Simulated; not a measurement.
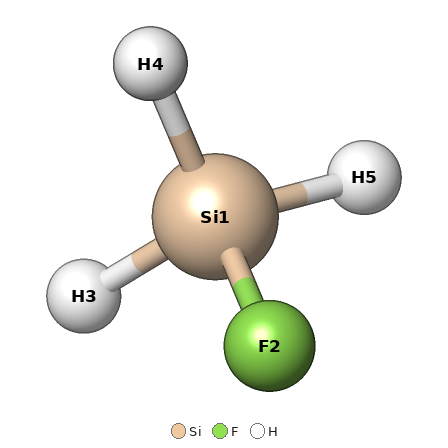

The computed structure is the end point of a PBE0-D4/def2-TZVP optimisation.

List the bonds and their lengths.

| bond | length (Å) |
| --- | --- |
| Si1–F2 | 1.600 |
| Si1–H3 | 1.482 |
| Si1–H4 | 1.482 |
| Si1–H5 | 1.482 |

Time and hardware: the PBE0-D4/def2-TZVP relaxation behind this (5 atoms in its input) needed 1.4 s (wall time) on 4 threads of AMD EPYC 7R13. The host was shared with other jobs. The program was a development build.
